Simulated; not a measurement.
# Hg2PS3: one candidate structure

Where does Hg2PS3 go from the start given, Li3CeBi2 type (P-3m1, No. 164)?

Computed with an electronic-structure code (DFT PBE, scalar-relativistic, plane waves, PAW, unless a step's input says otherwise).

**1. Starting point**

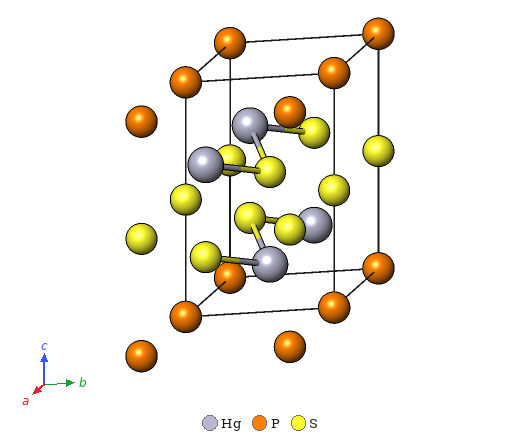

Start, viewed slightly off an axis; mercury light grey, phosphorus orange, sulfur yellow. 2×1×1 cells are drawn. Atoms on the faces are drawn again on the opposite ones.

Structure file:

```xyz
6
Lattice="4.6838 0.0000 0.0000 -2.3419 4.0563 0.0000 0.0000 0.0000 7.4853" Properties=species:S:1:pos:R:3 pbc="T T T"
Hg    0.0000    2.7042    1.8959
Hg    2.3419    1.3521    5.5894
P     0.0000    0.0000    0.0000
S     0.0000    2.7042    4.8430
S     2.3419    1.3521    2.6423
S     0.0000    0.0000    3.7426
```

**2. Quick check of gap, pressure and forces**

input.yaml

```yaml
crystal:
  lattice:
    - [4.6838086592, 0.0, 0.0]
    - [-2.3419043296, 4.0562972853, 0.0]
    - [0.0, 0.0, 7.485286795]
  atoms:
    - { symbol: Hg, position: [0.3333333333, 0.6666666667, 0.25328] }
    - { symbol: Hg, position: [0.6666666667, 0.3333333333, 0.74672] }
    - { symbol: P, position: [0.0, 0.0, 0.0] }
    - { symbol: S, position: [0.3333333333, 0.6666666667, 0.647] }
    - { symbol: S, position: [0.6666666667, 0.3333333333, 0.353] }
    - { symbol: S, position: [0.0, 0.0, 0.5] }
basis:
  ecutwfc: 420
kpoints:
  mp_grid: { grid: [6, 6, 4] }
hamiltonian:
  xc: pbe
scf:
  occupations: { method: gaussian, width: 0.1 }
  lower_state_search: "off"
output:
  forces: true
  stress: true
  eigenvalues: true
```

Started as:

```
dft run input.yaml --threads 1 --pin off --max-ram 2560MiB --backend cpu --events-out ev --progress --plain --runs-dir out
```

The program printed, cut to the lines that bear on the results:

```text
Warning: RAYON_NUM_THREADS=1 ignored (pool sized by the plan → 1); use --threads N
[...]
Pseudopotentials: kind: paw
Pseudopotential: Hg, paw, valence charge 20, recommended cutoff 420 eV (normal), Hg.paw
Pseudopotential: P, paw, valence charge 5, recommended cutoff 420 eV (normal), P.paw
Pseudopotential: S, paw, valence charge 6, recommended cutoff 420 eV (normal), S.paw
Functional definition: PBE
[...]
Crystal: 6 atoms, lattice volume = 142.212 Å³
Basis set: ecut = 420 eV, 2791 PW (Γ), exchange–correlation on 64×64×108 points (8 copies of the dense FFT grid, shifted against one another)
Bands: 38, of which v1, the nominal top of the filled ones, is band 32 counted from 1 (31 counted from 0)
Symmetry: 12 space group operations
[...]
SCF converged after 7 iterations
Free energy (F): -31083.165943 eV
[...]
E sigma→0 (E₀):  -31083.148117 eV
Entropy (-TS):   -0.035652 eV (-5.942 meV/atom)
Fermi energy:    7.458706 eV
[...]
--- Forces (eV/Å), atoms counted from 1 ---
  atom   1  Hg    -0.00000000    -0.00000000    -0.93520900
  atom   2  Hg     0.00000000     0.00000000     0.93520900
  atom   3  P     -0.00000000     0.00000000     0.00000000
  atom   4  S      0.00000000    -0.00000000     0.25819130
  atom   5  S      0.00000000     0.00000000    -0.25819130
  atom   6  S     -0.00000000    -0.00000000     0.00000000
[...]
--- Stress (GPa, compression-positive) ---
       -7.085629       0.000000      -0.000000
        0.000000      -7.085629      -0.000000
       -0.000000       0.000000      -3.294919
  P = ⅓ Tr σ = -5.8221 GPa (-58.221 kbar)
--- Band table (eV; the first three rows and the last of 24) ---
[...]
```

Run time: 3.2 s. Hardware: 1 thread of Intel Xeon 6975P-C (Granite Rapids), shared host; peak memory 0.48 GiB.

Read-out: pressure -5.8 GPa, largest force 0.94 eV/Å, gap on this mesh none (metal). With stress or forces this large, a rough relaxation on a coarse mesh goes ahead of the careful one.

(Part 1 of 4 ends here.)
